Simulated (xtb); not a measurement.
# Run report: CH3FOS, frequency calculation

- system: CH3FOS, SMILES OC(F)S
- method: GFN2-xTB (xtb 6.7.1)

The geometry was optimised with GFN2-xTB.

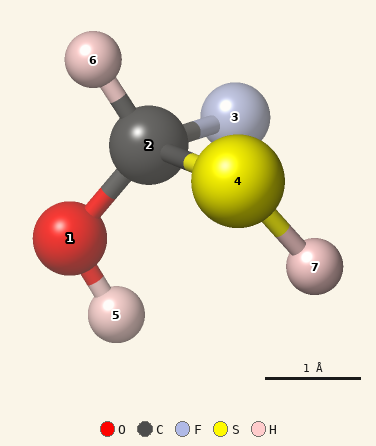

Figure 1. The structure as given in the input (ball-and-stick view, seen at a tilt; atoms are numbered from 1 in the order of the input). Bond lengths as drawn: C–F 1.37 Å, C–H 1.09 Å, C–O 1.35 Å, C–S 1.84 Å, H–O 0.97 Å and H–S 1.33 Å.

### Input (coord)
```
$coord
      0.475398401172      2.340010065602      0.654695615877  o
      0.671929918133     -0.196191366259      0.742378908059  c
      2.356866422633     -1.041617039894     -1.038536786311  f
     -2.334548757101     -1.890463117814      0.248971416919  s
     -0.048339194268      2.913182896462     -1.002083969367  h
      1.368293995058     -0.756495162210      2.607066161534  h
     -2.489600785627     -1.368407378625     -2.212510243973  h
$end
```

### File detailed.inp
```
$chrg 0
$spin 0
$hess
   step=0.01
$end
```

Hardware: 1 thread of Intel Xeon @ 2.50GHz (Skylake/Cascade Lake), 189 GiB of memory available, shared host.

Command:
```bash
xtb coord -I detailed.inp --hess --parallel 1 > coord.out
```

### Output
```
* xtb version 6.7.1
   ID    Z sym.   atoms
    1    8 o      1
    2    6 c      2
    3    9 f      3
    4   16 s      4
    5    1 h      5-7

           -------------------------------------------------
          |                Calculation Setup                |
           -------------------------------------------------

          program call               : xtb coord -I detailed.inp --hess --parallel 1
          coordinate file            : coord
          omp threads                :                     1

           -------------------------------------------------
          |                 G F N 2 - x T B                 |
           -------------------------------------------------

      * Hamiltonian:
        H0-scaling (s, p, d)           1.850000    2.230000    2.230000
        zeta-weighting                 0.500000
      * Dispersion:
        s8                             2.700000
        a1                             0.520000
        a2                             5.000000
        s9                             5.000000
      * Repulsion:
        kExp                           1.500000    1.000000
        rExp                           1.000000
      * Coulomb:
        alpha                          2.000000
        third order                    shell-resolved
        anisotropic                    true
        a3                             3.000000
        a5                             4.000000
        cn-shift                       1.200000
        cn-exp                         4.000000
        max-rad                        5.000000

          ...................................................
          :                      SETUP                      :
          :.................................................:
          :  # basis functions                  25          :
          :  # atomic orbitals                  24          :
          :  # shells                           12          :
          :  # electrons                        26          :
          :  max. iterations                   250          :
          :  Hamiltonian                  GFN2-xTB          :
          :  restarted?                      false          :
          :  GBSA solvation                  false          :
          :  PC potential                    false          :
          :  electronic temp.          300.0000000     K    :
          :  accuracy                    1.0000000          :
          :  -> integral cutoff          0.2500000E+02      :
          :  -> integral neglect         0.1000000E-07      :
          :  -> SCF convergence          0.1000000E-05 Eh   :
          :  -> wf. convergence          0.1000000E-03 e    :
          :  Broyden damping             0.4000000          :
          :  net charge                          0          :
          :  unpaired electrons                  0          :
          ...................................................

 iter      E             dE          RMSdq      gap      omega  full diag
   1    -15.7370690 -0.157371E+02  0.549E+00    5.51       0.0  T
   2    -15.7684198 -0.313509E-01  0.332E+00    4.81       1.0  T
   3    -15.7704659 -0.204602E-02  0.135E+00    4.75       1.0  T
   4    -15.7721168 -0.165092E-02  0.353E-01    4.57       1.0  T
   5    -15.7721338 -0.169807E-04  0.752E-02    4.59       1.0  T
   6    -15.7721378 -0.407019E-05  0.288E-02    4.59       1.3  T
   7    -15.7721387 -0.866669E-06  0.104E-02    4.59       3.6  T
   8    -15.7721387 -0.219538E-07  0.150E-03    4.59      25.1  T
   9    -15.7721387 -0.267505E-08  0.598E-04    4.59      63.2  T
  10    -15.7721387 -0.449484E-09  0.223E-04    4.59     169.2  T

   *** convergence criteria satisfied after 10 iterations ***

         #    Occupation            Energy/Eh            Energy/eV
      -------------------------------------------------------------
         1        2.0000           -0.8474230             -23.0596
       ...           ...                  ...                  ...
         7        2.0000           -0.5868041             -15.9678
         8        2.0000           -0.5453782             -14.8405
         9        2.0000           -0.5171354             -14.0720
        10        2.0000           -0.5068207             -13.7913
        11        2.0000           -0.4990925             -13.5810
        12        2.0000           -0.4632435             -12.6055
        13        2.0000           -0.4032988             -10.9743 (HOMO)
        14                         -0.2344598              -6.3800 (LUMO)
        15                         -0.1475840              -4.0160
        16                         -0.0531491              -1.4463
        17                         -0.0444998              -1.2109
        18                         -0.0258044              -0.7022
       ...                                ...                  ...
        24                          0.4918539              13.3840
      -------------------------------------------------------------
                  HL-Gap            0.1688390 Eh            4.5943 eV
             Fermi-level           -0.3188793 Eh           -8.6771 eV

 SCC (total)                   0 d,  0 h,  0 min,  0.009 sec
 SCC setup                      ...        0 min,  0.000 sec (  2.000%)
 Dispersion                     ...        0 min,  0.000 sec (  0.651%)
 classical contributions        ...        0 min,  0.000 sec (  0.248%)
 integral evaluation            ...        0 min,  0.001 sec ( 16.011%)
 iterations                     ...        0 min,  0.004 sec ( 48.204%)
 molecular gradient             ...        0 min,  0.003 sec ( 29.711%)
 printout                       ...        0 min,  0.000 sec (  2.902%)

         :::::::::::::::::::::::::::::::::::::::::::::::::::::
         ::                     SUMMARY                     ::
         :::::::::::::::::::::::::::::::::::::::::::::::::::::
         :: total energy             -15.704975591822 Eh    ::
         :: gradient norm              0.000040809093 Eh/a0 ::
         :: HOMO-LUMO gap              4.594342853308 eV    ::
         ::.................................................::
         :: SCC energy               -15.772138257491 Eh    ::
         :: -> isotropic ES            0.039817960787 Eh    ::
         :: -> anisotropic ES          0.001735719886 Eh    ::
         :: -> anisotropic XC         -0.003574186466 Eh    ::
         :: -> dispersion             -0.002938803148 Eh    ::
         :: repulsion energy           0.067162665669 Eh    ::
         :: add. restraining           0.000000000000 Eh    ::
         :: total charge               0.000000000000 e     ::
         :::::::::::::::::::::::::::::::::::::::::::::::::::::

           -------------------------------------------------
          |                Numerical Hessian                |
           -------------------------------------------------
step length          :   0.01000
SCC accuracy         :   0.30000
Hessian scale factor :   1.00000
frozen atoms in %    :   0.00000    0
RMS gradient         :   0.00004
estimated CPU  time      0.00 min

writing file <hessian>.

 projected vibrational frequencies (cm⁻¹)
eigval :       -0.00    -0.00     0.00     0.00     0.00     0.00
eigval :      154.02   314.04   340.11   434.17   523.71   650.72
eigval :      836.09   950.13  1119.61  1182.26  1219.74  1300.33
eigval :     2423.56  2974.25  3473.16
           -------------------------------------------------
          |                Property Printout                |
           -------------------------------------------------

    * Orbital Energies and Occupations

         #    Occupation            Energy/Eh            Energy/eV
      -------------------------------------------------------------
         1        2.0000           -0.8474209             -23.0595
         2        2.0000           -0.7563302             -20.5808
         3        2.0000           -0.7422976             -20.1989
         4        2.0000           -0.6750437             -18.3689
         5        2.0000           -0.6175932             -16.8056
         6        2.0000           -0.6007449             -16.3471
         7        2.0000           -0.5868033             -15.9677
         8        2.0000           -0.5453776             -14.8405
         9        2.0000           -0.5171343             -14.0719
        10        2.0000           -0.5068210             -13.7913
        11        2.0000           -0.4990915             -13.5810
        12        2.0000           -0.4632433             -12.6055
        13        2.0000           -0.4032986             -10.9743 (HOMO)
        14                         -0.2344590              -6.3800 (LUMO)
        15                         -0.1475833              -4.0159
        16                         -0.0531484              -1.4462
        17                         -0.0444995              -1.2109
        18                         -0.0258038              -0.7022
        19                          0.0652924               1.7767
        20                          0.0778987               2.1197
        21                          0.1551241               4.2211
        22                          0.1748625               4.7583
        23                          0.2267157               6.1692
        24                          0.4918544              13.3840
      -------------------------------------------------------------
                  HL-Gap            0.1688396 Eh            4.5944 eV
             Fermi-level           -0.3188788 Eh           -8.6771 eV

     #   Z          covCN         q      C6AA      α(0)
     1   8 o        1.666    -0.392    20.695     6.141
     2   6 c        3.527     0.315    16.884     6.045
     3   9 f        0.805    -0.244    11.701     4.041
     4  16 s        1.918    -0.263   152.368    20.776
     5   1 h        0.805     0.328     0.642     1.258
     6   1 h        0.924     0.079     1.985     2.203
     7   1 h        0.923     0.177     1.226     1.731

 Mol. C6AA /au·bohr⁶  :        757.908238
 Mol. C8AA /au·bohr⁸  :      23584.631021
 Mol. α(0) /au        :         42.195147

Wiberg/Mayer (AO) data.
largest (>0.10) Wiberg bond orders for each atom

 ---------------------------------------------------------------------------
     #   Z sym  total        # sym  WBO       # sym  WBO       # sym  WBO
 ---------------------------------------------------------------------------
     1   8 o    2.070 --     2 c    1.080     5 h    0.868
     2   6 c    3.893 --     1 o    1.080     6 h    0.949     4 s    0.934
                             3 f    0.925
     3   9 f    1.037 --     2 c    0.925
     4  16 s    2.015 --     7 h    0.958     2 c    0.934
     5   1 h    0.892 --     1 o    0.868
     6   1 h    0.994 --     2 c    0.949
     7   1 h    0.969 --     4 s    0.958
 ---------------------------------------------------------------------------

Topologies differ in total number of bonds
Writing topology from bond orders to xtbtopo.mol

molecular dipole:
                 x           y           z       tot (Debye)
 q only:       -0.283       0.427      -0.347
   full:       -0.162       0.503      -0.490       1.832
molecular quadrupole (traceless):
                xx          xy          yy          xz          yz          zz
 q only:       -2.134      -0.848      -0.161       3.087      -2.052       2.295
  q+dip:       -3.343      -1.912      -0.896       4.400      -3.422       4.239
   full:       -3.228      -1.490      -1.063       4.386      -3.380       4.292

           -------------------------------------------------
          |               Frequency Printout                |
           -------------------------------------------------
 projected vibrational frequencies (cm⁻¹)
eigval :       -0.00    -0.00     0.00     0.00     0.00     0.00
eigval :      154.02   314.04   340.11   434.17   523.71   650.72
eigval :      836.09   950.13  1119.61  1182.26  1219.74  1300.33
eigval :     2423.56  2974.25  3473.16
Molecule has no symmetry elements
It seems to be the C1 point group
 reduced masses (amu)
   1: 17.82   2: 21.42   3: 24.45   4: 15.51   5: 18.73   6: 29.31   7:  2.20   8: 16.17
   9: 14.99  10: 11.45  11: 13.21  12: 15.34  13:  5.74  14: 12.46  15: 10.96  16:  4.96
  17:  2.85  18:  3.16  19:  1.95  20:  1.76  21:  1.86
 IR intensities (km·mol⁻¹)
   1:  1.08   2:  0.03   3:  0.66   4:  1.58   5:  0.07   6:  0.44   7: 31.04   8: 23.61
   9: 40.99  10:170.87  11: 52.06  12: 45.11  13: 48.90  14:120.69  15:305.19  16: 11.60
  17: 25.26  18:127.61  19:107.77  20:  5.61  21: 28.00
 Raman intensities (Ä⁴*amu⁻¹)
   1:  0.00   2:  0.00   3:  0.00   4:  0.00   5:  0.00   6:  0.00   7:  0.00   8:  0.00
   9:  0.00  10:  0.00  11:  0.00  12:  0.00  13:  0.00  14:  0.00  15:  0.00  16:  0.00
  17:  0.00  18:  0.00  19:  0.00  20:  0.00  21:  0.00
 output can be read by thermo (or use thermo option).
 writing <g98.out> molden fake output.
 recommended (thermochemical) frequency scaling factor: 1.0
           -------------------------------------------------
          |             Thermodynamic Functions             |
           -------------------------------------------------

c1  symmetry found (for desy threshold:  0.10E+00) used in thermo

          ...................................................
          :                      SETUP                      :
          :.................................................:
          :  # frequencies                          15      :
          :  # imaginary freq.                       0      :
          :  linear?                             false      :
          :  only rotor calc.                    false      :
          :  symmetry                               c1      :
          :  rotational number                       1      :
          :  scaling factor                  1.0000000      :
          :  rotor cutoff                   50.0000000 cm⁻¹ :
          :  imag. cutoff                  -20.0000000 cm⁻¹ :
          :.................................................:

    mode    ω/cm⁻¹     T·S(HO)/kcal·mol⁻¹    T·S(FR)/kcal·mol⁻¹   T·S(vib)
   ------------------------------------------------------------------------
       1    154.02    -0.78172 ( 98.90%)    -0.72294 (  1.10%)    -0.78108
   ------------------------------------------------------------------------

   temp. (K)  partition function   enthalpy   heat capacity  entropy
                                   cal/mol     cal/K/mol   cal/K/mol   J/K/mol
 298.15  VIB   4.09                 1387.785     10.501      7.452
         ROT  0.702E+05              888.752      2.981     25.158
         INT  0.287E+06             2276.537     13.482     32.610
         TR   0.720E+27             1481.254      4.968     39.112
         TOT                        3757.7910    18.4500    71.7220   300.0849

       T/K    H(0)-H(T)+PV         H(T)/Eh          T*S/Eh         G(T)/Eh
   ------------------------------------------------------------------------
    298.15    0.598842E-02    0.467583E-01    0.340774E-01    0.126809E-01
   ------------------------------------------------------------------------

         :::::::::::::::::::::::::::::::::::::::::::::::::::::
         ::                  THERMODYNAMIC                  ::
         :::::::::::::::::::::::::::::::::::::::::::::::::::::
         :: total free energy         -15.692294738577 Eh   ::
         ::.................................................::
         :: total energy              -15.704975591956 Eh   ::
         :: zero point energy           0.040769869789 Eh   ::
         :: G(RRHO) w/o ZPVE           -0.028089016409 Eh   ::
         :: G(RRHO) contrib.            0.012680853379 Eh   ::
         :::::::::::::::::::::::::::::::::::::::::::::::::::::

           -------------------------------------------------
          | TOTAL ENERGY              -15.704975591956 Eh   |
          | TOTAL ENTHALPY            -15.658217301092 Eh   |
          | TOTAL FREE ENERGY         -15.692294738577 Eh   |
          | GRADIENT NORM               0.000039530352 Eh/α |
          | HOMO-LUMO GAP               4.594358732422 eV   |
           -------------------------------------------------

------------------------------------------------------------------------
------------------------------------------------------------------------
 total:
 *  cpu-time:     0 d,  0 h,  0 min,  0.289 sec
 * ratio c/w:     0.961 speedup
 SCF:
 *  cpu-time:     0 d,  0 h,  0 min,  0.009 sec
 * ratio c/w:     0.993 speedup
 analytical hessian:
 *  cpu-time:     0 d,  0 h,  0 min,  0.260 sec
 * ratio c/w:     0.958 speedup
```

### File vibspectrum
```
$vibrational spectrum
#  mode     symmetry     wave number   IR intensity    selection rules
#                         cm**(-1)      (km*mol⁻¹)        IR
     1                      -0.00         0.00000          -
     2                      -0.00         0.00000          -
     3                       0.00         0.00000          -
     4                       0.00         0.00000          -
     5                       0.00         0.00000          -
     6                       0.00         0.00000          -
     7        a            154.02        31.04185         YES
     8        a            314.04        23.60677         YES
     9        a            340.11        40.98954         YES
    10        a            434.17       170.87401         YES
    11        a            523.71        52.05815         YES
    12        a            650.72        45.10608         YES
    13        a            836.09        48.89764         YES
    14        a            950.13       120.69279         YES
    15        a           1119.61       305.18587         YES
    16        a           1182.26        11.60294         YES
    17        a           1219.74        25.25707         YES
    18        a           1300.33       127.60554         YES
    19        a           2423.56       107.77234         YES
    20        a           2974.25         5.60884         YES
    21        a           3473.16        27.99668         YES
$end
```

### Standard error
```
normal termination of xtb
```

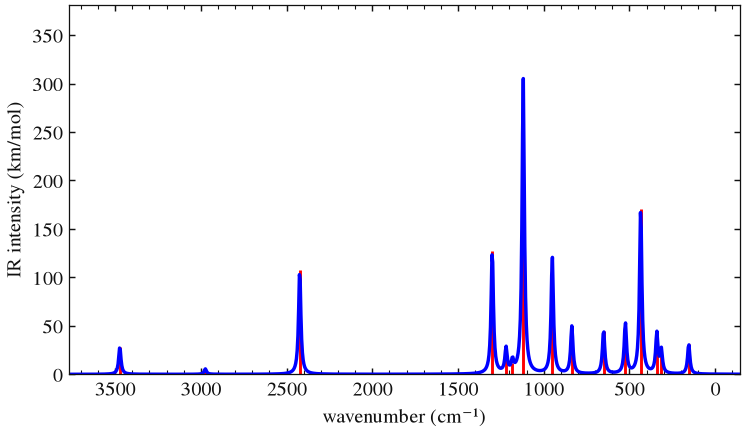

Figure 2. Harmonic infrared spectrum, unscaled: sticks (degenerate modes added up, dark ones marked on the axis) with a Lorentzian envelope of 16 cm⁻¹ full width, scaled to the tallest stick. 15 modes from 154 to 3473 cm⁻¹, none imaginary. The strongest line is at 1120 cm⁻¹ (305 km/mol). All modes, in cm⁻¹ (km/mol): 154 (31), 314 (24), 340 (41), 434 (171), 524 (52), 651 (45), 836 (49), 950 (121), 1120 (305), 1182 (11.6), 1220 (25), 1300 (128), 2424 (108), 2974 (5.6), 3473 (28).

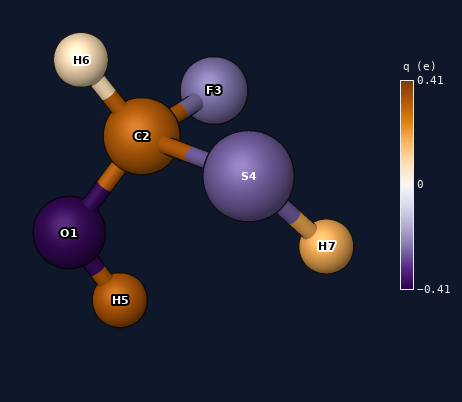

Figure 3. Mulliken charges, as the colour of each atom (ball-and-stick view, seen at a tilt; atoms are numbered from 1 in the order of the input). By element: O −0.39, C +0.31, F −0.24, S −0.26 and H +0.08 to +0.33 e.

### Summary

- outcome: converged
- electrons treated: 26
- total energy: −15.704976 hartree
- dispersion energy: −0.002939 hartree
- basis functions: 25
- HOMO: −10.97 eV
- LUMO: −6.38 eV
- zero-point energy: 0.040770 hartree
- dipole moment: 1.83 D
- wavenumbers, lowest and highest: 154 and 3473 cm⁻¹
- peak memory: 0.071 GiB

### Remarks

Settings chosen away from the usual ones: method = gfn2-xtb; task = frequencies; x = {"hess_step": 0.01}; geo = {"prev": "A"}.
